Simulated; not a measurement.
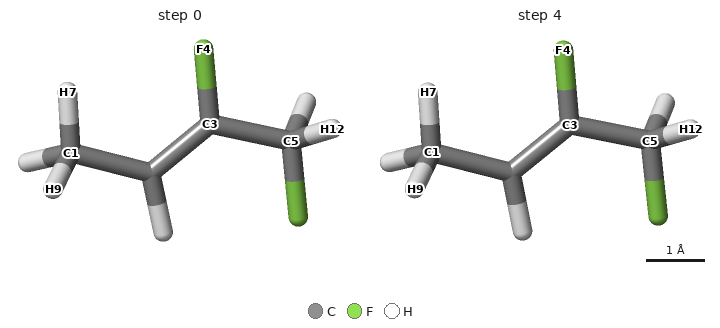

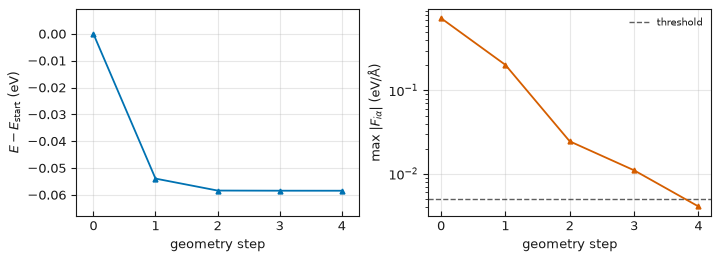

First and last geometry of a relaxation of C4H6F2, with the history of the run. Style: stick. Shown at a tilt.

The start comes from PBE-D4/def2-SVP.

Theory: RKS PBE0-D4/def2-TZVP.

Input file:
```yaml
crystal:
  periodic: [false, false, false]
  atoms:
    - {symbol: C, position_ang: [-0.482925, -1.752107, -0.775556]}
    - {symbol: C, position_ang: [0.294434, -0.565507, -0.297187]}
    - {symbol: C, position_ang: [-0.239206, 0.519841, 0.282312]}
    - {symbol: F, position_ang: [-1.574163, 0.643498, 0.492898]}
    - {symbol: C, position_ang: [0.492095, 1.734988, 0.777737]}
    - {symbol: F, position_ang: [1.849408, 1.618867, 0.568849]}
    - {symbol: H, position_ang: [-1.565219, -1.625633, -0.585382]}
    - {symbol: H, position_ang: [-0.338821, -1.916707, -1.864928]}
    - {symbol: H, position_ang: [-0.148191, -2.684287, -0.272256]}
    - {symbol: H, position_ang: [1.388539, -0.547056, -0.412608]}
    - {symbol: H, position_ang: [0.109232, 2.642749, 0.253418]}
    - {symbol: H, position_ang: [0.291916, 1.876156, 1.866502]}
basis:
  gaussian: {orbitals: def2-TZVP}
hamiltonian: {xc: pbe0, dispersion: d4}
relax: {f_tol: 0.005, max_steps: 150}
```

### What do the curves and the structures tell?

It converged. The atom that moves furthest after the best rigid fit is H9 (0.034 Å). By element the largest moves are H 0.034 Å, F 0.022 Å, C 0.016 Å. Near-neighbour distances that change, for instance: C2–C3 1.341 → 1.319 Å, C5–H11 1.116 → 1.096 Å, C1–H7 1.106 → 1.090 Å, C2–H10 1.100 → 1.084 Å. The energy falls by 0.058 eV in 4 geometry steps. Largest force component: 0.74 eV/Å at the start, 0.0041 eV/Å at the end.

Timing: the PBE0-D4/def2-TZVP relaxation behind this (12 atoms in its input) took 33 s of wall time on 4 threads (processor not recorded). The program was a development build.
